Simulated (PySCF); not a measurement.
NMR shielding calculation, with input and output: C3H12AsGa

- system: C3H12AsGa
- method: GIAO PBE0/pcSseg-1 NMR shielding, non-relativistic, gas phase (PySCF 2.14.0)

The geometry comes from this level: GFN2-xTB, NEB image 8 of 0 to 8. It belongs to a series of runs on one base structure; here: NEB image 8 of 0 to 8. Figures and captions count atoms from 1; the log counts them from 0 in places.

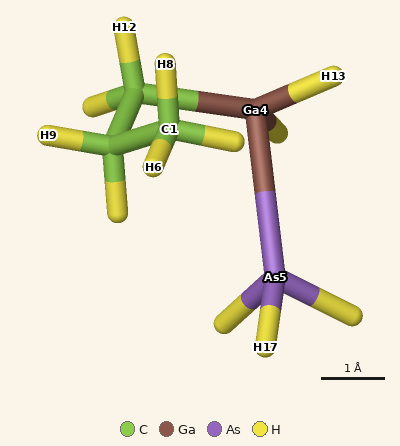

**Figure 1.** The structure (stick view, seen at a tilt; atoms are numbered from 1 in the order of the input). Sticks mark near contacts. Bond lengths as drawn: As–Ga 2.79 Å, As–H 1.49 to 1.50 Å, C–C 1.52 to 1.54 Å, C–Ga 2.04 Å, C–H 1.09 to 1.10 Å and Ga–H 1.57 to 1.58 Å.

**Key numbers**

| quantity | value |
| --- | --- |
| outcome | converged |
| total energy | −4281.097727 hartree |
| HOMO | −7.32 eV |
| LUMO | −0.82 eV |
| dipole moment | 2.71 D |
| isotropic shielding, C | 156.2 to 166.1 ppm |
| isotropic shielding, Ga | 1379.9 ppm |
| isotropic shielding, As | 1909.4 ppm |
| isotropic shielding, H | 26.1 to 30.8 ppm |
| hardware | 1 CPU thread, shared host |
| wall time | 81 s |
| peak memory | 1.1 GiB |

Spin–orbit coupling is left out, which matters for the heavy atoms.

**Input file**
```
{"job": {"kind": "nmr", "xc": "PBE0", "basis": "pcSseg-1", "pop": false}, "charge": 0, "multiplicity": 1}
C     -1.560000    -0.460000     1.027900
C     -1.445200     0.259200    -0.308500
C     -0.583200     1.523100    -0.181800
Ga     1.294000     1.125400     0.502800
As     1.704200    -1.388200    -0.627600
H     -2.172800    -1.355800     0.942300
H     -0.561400    -0.746500     1.382900
H     -2.006900     0.197400     1.771900
H     -2.445200     0.514700    -0.674600
H     -0.989700    -0.422700    -1.047500
H     -0.522800     2.018800    -1.162800
H     -1.103600     2.230000     0.479800
H      1.637100     0.737500     1.989600
H      2.584100     1.604000    -0.283600
H      1.871100    -1.154800    -2.088800
H      3.097600    -1.896200    -0.534700
H      1.195800    -2.774000    -0.898300
```

The first line tells a small driver script what to run in PySCF; the rest is the geometry in Å.

Command:
```bash
OMP_NUM_THREADS=1 python <driver script> task.json out
```

**The program's output**
```
coarse grid: 59952 points
cycle   1  E = -4280.9864136294  dE = -1.326e+00  |g| = 1.204e+00  |ddm| = 3.580e+00
cycle   2  E = -4280.9273512219  dE =  5.906e-02  |g| = 1.260e+00  |ddm| = 1.220e+00
cycle   3  E = -4281.0935995727  dE = -1.662e-01  |g| = 1.593e-01  |ddm| = 8.162e-01
cycle   4  E = -4281.0973743949  dE = -3.775e-03  |g| = 4.659e-02  |ddm| = 1.415e-01
cycle   5  E = -4281.0977225773  dE = -3.482e-04  |g| = 6.809e-03  |ddm| = 3.844e-02
cycle   6  E = -4281.0977332077  dE = -1.063e-05  |g| = 2.149e-03  |ddm| = 8.646e-03
cycle   7  E = -4281.0977342221  dE = -1.014e-06  |g| = 4.651e-04  |ddm| = 2.257e-03
final grid: 124456 points
cycle   8  E = -4281.0977267628  dE = -5.147e-08  |g| = 5.971e-04  |ddm| = 2.003e-03
cycle   9  E = -4281.0977267144  dE =  4.840e-08  |g| = 7.694e-04  |ddm| = 1.173e-03
cycle  10  E = -4281.0977268360  dE = -1.216e-07  |g| = 4.408e-05  |ddm| = 6.600e-04
cycle  11  E = -4281.0977268364  dE = -4.111e-10  |g| = 1.227e-05  |ddm| = 5.033e-05
```

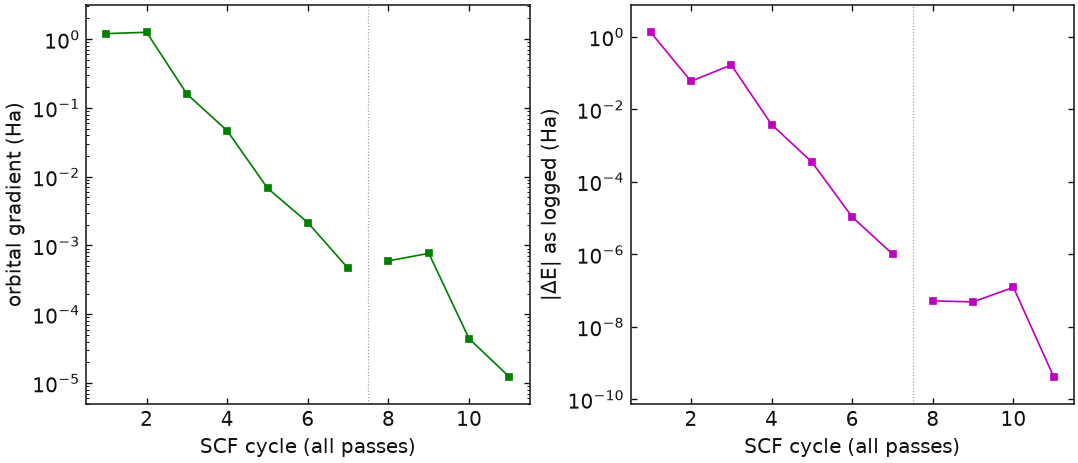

**Figure 2.** Convergence of the self-consistent field: orbital gradient and size of the energy change against the SCF cycle. The dotted line marks the change from a coarse to the final integration grid. The first 7 cycles use a coarse grid, the final grid takes over at cycle 8, and the field converges after 11 cycles in all.

```
converged SCF energy = -4281.0977268364

GIAO shielding tensors (ppm)
atom      isotropic    diamagn.    paramagn.     s11        s22        s33       span
  0 C      165.977     249.023     -83.046    155.785    160.295    181.850     26.065
  1 C      156.159     247.197     -91.037    145.323    157.385    165.769     20.446
  2 C      166.054     250.571     -84.517    150.678    162.497    184.987     34.308
  3 Ga    1379.873    2635.937   -1256.064   1209.809   1445.450   1484.360    274.550
  4 As    1909.428    2876.585    -967.157   1867.365   1901.721   1959.199     91.834
  5 H       30.580      29.936       0.644     26.608     26.981     38.151     11.543
  6 H       30.104      31.089      -0.985     25.446     30.864     34.003      8.557
  7 H       30.611      30.156       0.455     26.855     28.128     36.849      9.994
  8 H       29.546      30.057      -0.511     24.250     27.409     36.978     12.728
  9 H       30.501      32.706      -2.205     26.521     30.631     34.351      7.830
 10 H       30.140      30.701      -0.562     25.357     27.793     37.270     11.914
 11 H       30.767      30.532       0.234     26.425     28.449     37.427     11.002
 12 H       26.059      27.802      -1.743     20.392     22.190     35.594     15.201
 13 H       26.238      27.850      -1.612     19.143     23.580     35.991     16.848
 14 H       28.956      29.503      -0.547     21.899     23.051     41.918     20.020
 15 H       29.064      28.325       0.739     21.511     22.579     43.104     21.593
 16 H       28.729      28.685       0.044     21.340     22.646     42.200     20.860
```

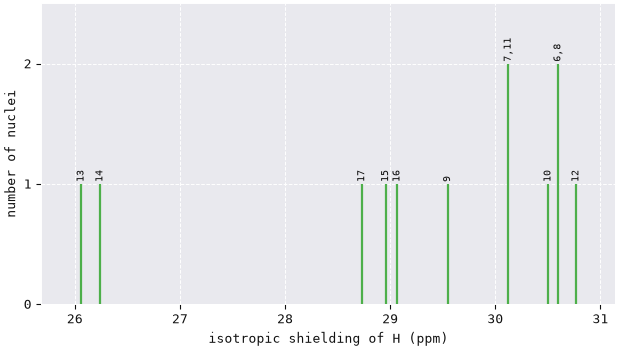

**Figure 3.** Isotropic shieldings of the hydrogen nuclei in this fixed geometry, labelled by atom number; shielding grows to the right, so chemical shift grows to the left. The least shielded is H13 (26.1 ppm), the most shielded H12 (30.8 ppm).

Hardware: one thread of Intel Xeon at 2.5 GHz. The machine was shared with other jobs.
